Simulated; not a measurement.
**Geometry relaxation of C4H10Zn (charge −1) (part 1 of 2)**

The run: geometry relaxation of C4H10Zn, charge −1, multiplicity 2. Method and program: r2SCAN/def2-SVP, UKS.

The geometry comes from this level: PBE0-D4/def2-TZVP. Figures and captions count atoms from 1; the log counts them from 0 in places.

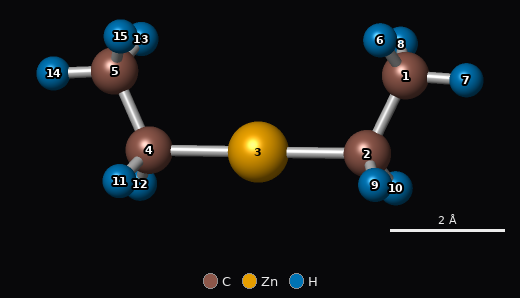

Figure 1. The input geometry (ball-and-stick view, seen at a tilt; atoms are numbered from 1 in the order of the input). Sticks mark near contacts. Bond lengths as drawn: C–C 1.53 Å, C–H 1.09 to 1.10 Å and C–Zn 1.96 Å.

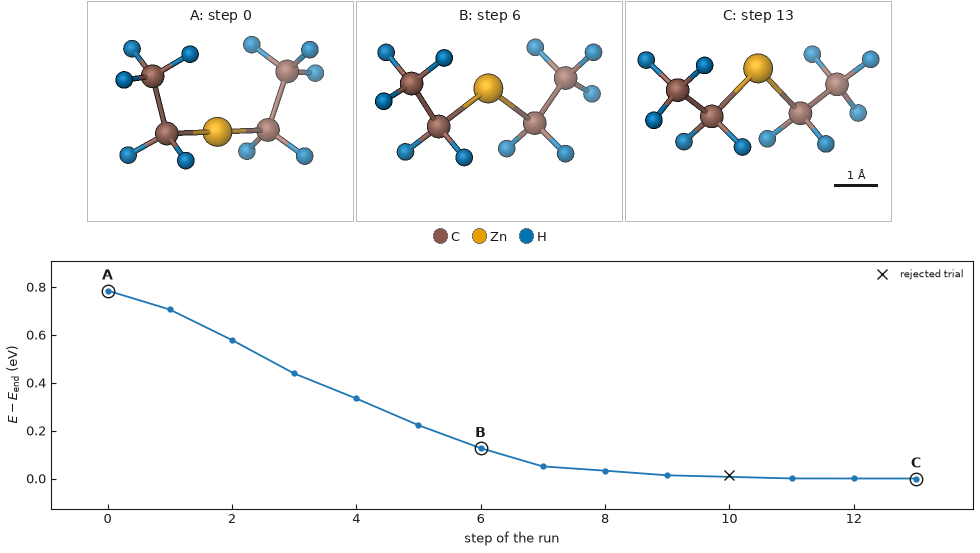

Figure 2. Frames of the relaxation (ball-and-stick view, seen at a tilt) above the curves, on which the letters mark them (the first geometry is step 0 here and step 1 in the log).

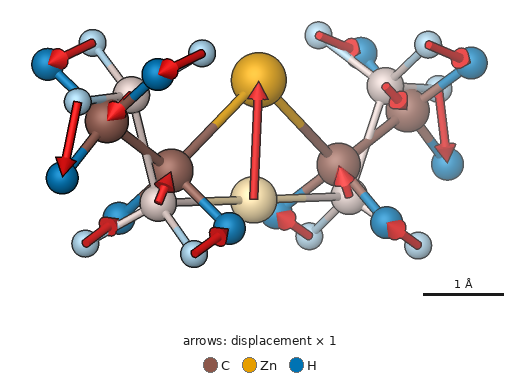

Figure 3. Start (faint) and end (solid) with the displacements as red arrows, at true length (ball-and-stick view, seen at a tilt). The two geometries are laid on each other by the best rigid fit. After 13 geometry steps the energy has fallen by 0.785 eV. The largest force component goes from 0.51 to 0.0057 eV/Å. The line search rejected the trial step at point 10 (counted from 0) and went back. The largest move after the best rigid fit is that of Zn3, 1.52 Å. Largest moves by element: Zn 1.52 Å, H 0.99 Å, C 0.58 Å. Among the contacts that change: C2–Zn3 1.958 → 2.044 Å, C1–H7 1.096 → 1.116 Å, C2–H10 1.096 → 1.113 Å, C1–H6 1.094 → 1.107 Å. Among the angles that change: C2–Zn3–C4 179.9° → 114.3°, C1–C2–Zn3 115.4° → 121.5°, Zn3–C2–H9 107.9° → 104.3°. (Atoms are counted from 1 in the order of the input.)

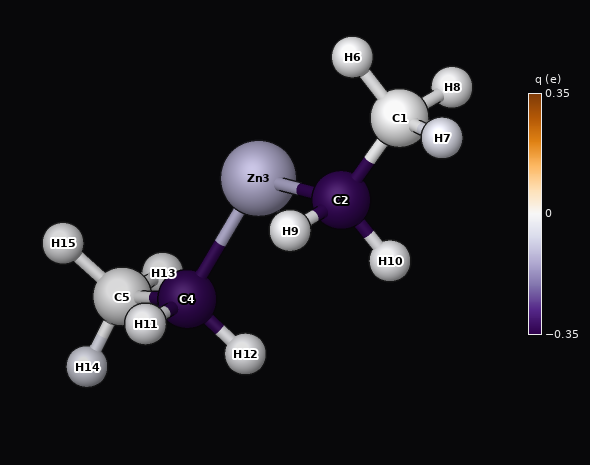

Figure 4. Mulliken charges, as the colour of each atom (ball-and-stick view, seen at a tilt; atoms are numbered from 1 in the order of the input; Mulliken charges depend strongly on the basis). By element: C −0.33 to 0.00, Zn −0.13 and H −0.05 to −0.01 e.

The input that produced these results follows, with the program's output.

### Input file
```yaml
crystal:
  periodic: [false, false, false]
  atoms:
    - {symbol: C, position_ang: [0.235270, 1.980200, 1.807360]}
    - {symbol: C, position_ang: [1.039000, 0.686130, 1.679060]}
    - {symbol: Zn, position_ang: [0.521310, -0.479880, 0.193880]}
    - {symbol: C, position_ang: [0.000380, -1.642790, -1.292580]}
    - {symbol: C, position_ang: [-1.157340, -1.131600, -2.150140]}
    - {symbol: H, position_ang: [-0.830540, 1.786550, 1.957870]}
    - {symbol: H, position_ang: [0.570280, 2.589730, 2.654020]}
    - {symbol: H, position_ang: [0.320050, 2.604740, 0.913570]}
    - {symbol: H, position_ang: [0.961770, 0.105170, 2.605510]}
    - {symbol: H, position_ang: [2.104800, 0.917890, 1.568710]}
    - {symbol: H, position_ang: [-0.247790, -2.627070, -0.878570]}
    - {symbol: H, position_ang: [0.885570, -1.805020, -1.918630]}
    - {symbol: H, position_ang: [-0.929610, -0.166540, -2.611560]}
    - {symbol: H, position_ang: [-1.402420, -1.823120, -2.963990]}
    - {symbol: H, position_ang: [-2.070730, -0.994400, -1.564490]}
basis:
  gaussian:
    orbitals: def2-SVP
total_charge: -1
magnetization:
  spin_polarized: true
  initial_magnetization: 1
hamiltonian:
  xc: r2scan
relax: {}
```

Launched with:
```bash
dft run run.yaml --threads 8 --pin off --max-ram 17400MiB --events-out events.jsonl --progress --plain --runs-dir runs
```

### What the program printed
```
The last accepted step is kept in runs//last_step.txt (removed where the run ends without a failure and the disk answers)
Functional definition: r2SCAN
  name "r2SCAN"
  parameter k0 = 0.174
  parameter k1 = 0.065
  parameter a1 = 4.9479
  exchange = r2scan_x(k0 = k0, k1 = k1, a1 = a1)
  correlation = r2scan_c
1570 factors; their error is unknown
mean field evaluation 1: about -52704.0209 eV, gradient 5.1e1 eV
mean field evaluation 2: about -52687.9032 eV, gradient 7.9e1 eV
mean field evaluation 4: about -52715.7405 eV, gradient 2.8e0 eV
mean field evaluation 8: about -52715.7759 eV, gradient 6.3e-2 eV
mean field evaluation 16: about -52715.7054 eV, gradient 2.1e-4 eV
mean field -52715.70541443 eV, -1937.2664419917 hartree, gradient 2.3e-5 eV, S^2 0.751525; 1 other end points of the search recorded, 0 dependent functions left out
the calculation of the forces begins
reference -52715.70543977 eV, -1937.2664429231 hartree; 33, 32 occupied and 104, 105 virtual orbitals, 1570 factors
relax step   1: F+E_penalty+E_count = -52715.70541443 eV  Δ(F+E_penalty+E_count) = +0.000e0 eV  max|allowed force component| = 5.143e-1 eV/Å  Δτ_max = 0.0000 Å  (45 SCF iters, accepted)
these checks for a lower state are left out or cut short: starts, cluster_reference, orbital_swaps, neighbouring_geometries, increment
1570 factors; their error is unknown
mean field -52715.78440188 eV, -1937.2693447270 hartree, gradient 1.6e-5 eV, S^2 0.751749; 0 other end points of the search recorded, 0 dependent functions left out
[... from here on the field's lines of each further geometry are left out, up to the last ...]
relax step   2: F+E_penalty+E_count = -52715.78440188 eV  Δ(F+E_penalty+E_count) = -7.899e-2 eV  max|allowed force component| = 2.897e-1 eV/Å  Δτ_max = 0.0603 Å  (37 SCF iters, accepted)
relax step   3: F+E_penalty+E_count = -52715.91182517 eV  Δ(F+E_penalty+E_count) = -1.274e-1 eV  max|allowed force component| = 5.481e-1 eV/Å  Δτ_max = 0.2000 Å  (38 SCF iters, accepted)
relax step   4: F+E_penalty+E_count = -52716.05156283 eV  Δ(F+E_penalty+E_count) = -1.397e-1 eV  max|allowed force component| = 4.534e-1 eV/Å  Δτ_max = 0.2000 Å  (35 SCF iters, accepted)
relax step   5: F+E_penalty+E_count = -52716.15607986 eV  Δ(F+E_penalty+E_count) = -1.045e-1 eV  max|allowed force component| = 1.547e-1 eV/Å  Δτ_max = 0.1943 Å  (35 SCF iters, accepted)
relax step   6: F+E_penalty+E_count = -52716.26768440 eV  Δ(F+E_penalty+E_count) = -1.116e-1 eV  max|allowed force component| = 1.144e-1 eV/Å  Δτ_max = 0.2000 Å  (35 SCF iters, accepted)
relax step   7: F+E_penalty+E_count = -52716.36347118 eV  Δ(F+E_penalty+E_count) = -9.579e-2 eV  max|allowed force component| = 2.068e-1 eV/Å  Δτ_max = 0.1948 Å  (32 SCF iters, accepted)
relax step   8: F+E_penalty+E_count = -52716.43980023 eV  Δ(F+E_penalty+E_count) = -7.633e-2 eV  max|allowed force component| = 1.036e-1 eV/Å  Δτ_max = 0.2000 Å  (35 SCF iters, accepted)
relax step   9: F+E_penalty+E_count = -52716.45754583 eV  Δ(F+E_penalty+E_count) = -1.775e-2 eV  max|allowed force component| = 8.497e-2 eV/Å  Δτ_max = 0.0619 Å  (35 SCF iters, accepted)
relax step  10: F+E_penalty+E_count = -52716.47688540 eV  Δ(F+E_penalty+E_count) = -1.934e-2 eV  max|allowed force component| = 2.804e-1 eV/Å  Δτ_max = 0.1959 Å  (36 SCF iters, accepted)
relax step  11: F+E_penalty+E_count = -52716.47358705 eV  Δ(F+E_penalty+E_count) = +3.298e-3 eV  max|allowed force component| = 1.526e-1 eV/Å  Δτ_max = 0.1093 Å  (35 SCF iters, rejected (line search))
relax step  12: F+E_penalty+E_count = -52716.48993338 eV  Δ(F+E_penalty+E_count) = -1.305e-2 eV  max|allowed force component| = 1.160e-2 eV/Å  Δτ_max = 0.0432 Å  (36 SCF iters, accepted)
relax step  13: F+E_penalty+E_count = -52716.49021448 eV  Δ(F+E_penalty+E_count) = -2.811e-4 eV  max|allowed force component| = 5.318e-3 eV/Å  Δτ_max = 0.0137 Å  (37 SCF iters, accepted)
the calculation of the forces begins
reference -52716.49030656 eV, -1937.2952862455 hartree; 33, 32 occupied and 104, 105 virtual orbitals, 1570 factors
relax step  14: F+E_penalty+E_count = -52716.49028229 eV  Δ(F+E_penalty+E_count) = -6.781e-5 eV  max|allowed force component| = 5.690e-3 eV/Å  Δτ_max = 0.0102 Å  (36 SCF iters, accepted)
1570 factors; their error is unknown
mean field evaluation 128: about -52716.4903 eV, gradient 4.8e-2 eV
mean field -52716.49028229 eV, -1937.2952853535 hartree, gradient 1.7e-5 eV, S^2 0.752088; 1 other end points of the search recorded, 0 dependent functions left out
the calculation of the forces begins
reference -52716.49030656 eV, -1937.2952862455 hartree; 33, 32 occupied and 104, 105 virtual orbitals, 1570 factors
Total energy: -52716.49030656 eV, -1937.2952862455 hartree
Atom 0 at     0.589316     2.056079     2.254886 Å, force     0.001788    -0.004886    -0.001743 eV/Å
Atom 1 at     0.689771     0.807758     1.388510 Å, force     0.002902     0.003356     0.005691 eV/Å
Atom 2 at    -0.554494     0.509735    -0.205685 Å, force    -0.002572     0.002404    -0.000975 eV/Å
Atom 3 at    -0.223658    -1.236570    -1.215353 Å, force    -0.000976    -0.005161    -0.004953 eV/Å
Atom 4 at    -1.057560    -1.625339    -2.428806 Å, force     0.003908    -0.000321     0.003830 eV/Å
Atom 5 at    -0.416586     2.152369     2.706987 Å, force     0.000079    -0.000027     0.000041 eV/Å
Atom 6 at     1.317809     2.115264     3.098230 Å, force    -0.000892     0.000628    -0.000491 eV/Å
Atom 7 at     0.734434     2.975099     1.655013 Å, force     0.000029    -0.000047     0.000092 eV/Å
Atom 8 at     0.559211    -0.103202     2.014388 Å, force    -0.000265     0.001258    -0.000929 eV/Å
Atom 9 at     1.713128     0.721726     0.959611 Å, force    -0.001494     0.000389     0.000134 eV/Å
Atom 10 at    -0.296014    -2.025286    -0.433491 Å, force    -0.000314     0.001294    -0.000809 eV/Å
Atom 11 at     0.854267    -1.196749    -1.489410 Å, force    -0.001499     0.000372     0.000246 eV/Å
Atom 12 at    -0.985880    -0.862305    -3.227647 Å, force     0.000036    -0.000102     0.000024 eV/Å
Atom 13 at    -0.790642    -2.599799    -2.902744 Å, force    -0.000781     0.000907    -0.000110 eV/Å
Atom 14 at    -2.133101    -1.688788    -2.174469 Å, force     0.000050    -0.000063    -0.000047 eV/Å
Dipole moment:     0.116538    -0.107137     0.043233 e Å
```

### Trajectory as extended XYZ (Å, eV, eV/Å), 14 frames, from step=1 to step=14
```
15
Properties=species:S:1:pos:R:3:forces:R:3 step=1 energy=-52715.70541
C     0.2353    1.9802    1.8074    0.3468  -0.3091   0.1402
C     1.0390    0.6861    1.6791   -0.2174   0.3406   0.0262
Zn    0.5213   -0.4799    0.1939   -0.1270   0.1166  -0.0468
C     0.0004   -1.6428   -1.2926   -0.3070   0.1427  -0.2219
C    -1.1573   -1.1316   -2.1501    0.3415  -0.3247   0.1153
H    -0.8305    1.7866    1.9579   -0.4378  -0.1046   0.0117
H     0.5703    2.5897    2.6540    0.0757   0.3497   0.3574
H     0.3201    2.6047    0.9136    0.0112   0.2147  -0.3959
H     0.9618    0.1052    2.6055   -0.0657  -0.2977   0.4388
H     2.1048    0.9179    1.5687    0.5143   0.1150  -0.0872
H    -0.2478   -2.6271   -0.8786   -0.1354  -0.4639   0.2281
H     0.8856   -1.8050   -1.9186    0.4396  -0.0466  -0.2996
H    -0.9296   -0.1665   -2.6116    0.0981   0.4173  -0.1377
H    -1.4024   -1.8231   -2.9640   -0.1895  -0.2444  -0.3997
H    -2.0707   -0.9944   -1.5645   -0.3474   0.0944   0.2709
15
Properties=species:S:1:pos:R:3:forces:R:3 step=2 energy=-52715.78440
C     0.2534    2.0044    1.8462    0.1330  -0.1701   0.0134
C     1.0447    0.7014    1.6973    0.0583   0.1565   0.1854
Zn    0.4875   -0.4487    0.1813   -0.2897   0.2663  -0.1073
C    -0.0069   -1.6566   -1.3114   -0.0748  -0.1409  -0.1920
C    -1.1651   -1.1654   -2.1851    0.1635  -0.1031   0.0968
H    -0.8225    1.8050    1.9882   -0.1358  -0.0194   0.0035
H     0.5819    2.6293    2.6979    0.0338   0.0875   0.1058
H     0.3337    2.6272    0.9390   -0.0046   0.0740  -0.1155
H     0.9646    0.1004    2.6245   -0.0096  -0.0891   0.1386
H     2.1230    0.9241    1.5737    0.1612   0.0325  -0.0160
H    -0.2515   -2.6465   -0.8781   -0.0349  -0.1487   0.0630
H     0.8971   -1.8135   -1.9324    0.1344  -0.0258  -0.0922
H    -0.9353   -0.1873   -2.6412    0.0183   0.1276  -0.0472
H    -1.4227   -1.8550   -3.0109   -0.0412  -0.0806  -0.1085
H    -2.0819   -1.0189   -1.5889   -0.1119   0.0332   0.0722
15
Properties=species:S:1:pos:R:3:forces:R:3 step=3 energy=-52715.91183
C     0.2953    2.0476    1.9261   -0.0124  -0.0662  -0.0658
C     1.0436    0.7239    1.7135    0.3073  -0.1766   0.1975
Zn    0.3455   -0.3181    0.1286   -0.5481   0.5039  -0.2034
C    -0.0217   -1.6644   -1.3336    0.2401  -0.3270   0.0059
C    -1.1749   -1.2381   -2.2531    0.0366   0.0438   0.0750
H    -0.7925    1.8640    2.0734    0.1553   0.0435  -0.0212
H     0.6463    2.6589    2.7918    0.0061  -0.1221  -0.0892
H     0.3683    2.6895    1.0198   -0.0211  -0.0816   0.1393
H     0.9629    0.0780    2.6251    0.0316   0.1538  -0.1347
H     2.1370    0.9128    1.5594   -0.1943  -0.0064   0.0706
H    -0.2462   -2.6529   -0.8567    0.0310   0.1569  -0.1314
H     0.9181   -1.8089   -1.9258   -0.1926  -0.0055   0.0746
H    -0.9578   -0.2532   -2.7239   -0.0471  -0.1431   0.0613
H    -1.4147   -1.9515   -3.0776    0.0799   0.0430   0.1211
H    -2.1091   -1.0878   -1.6669    0.1277  -0.0164  -0.0997
```

The run behind this (15 atoms in its input) took 60 s on 8 threads of Arm Neoverse V1. The host was shared with other jobs. The program was a development build.
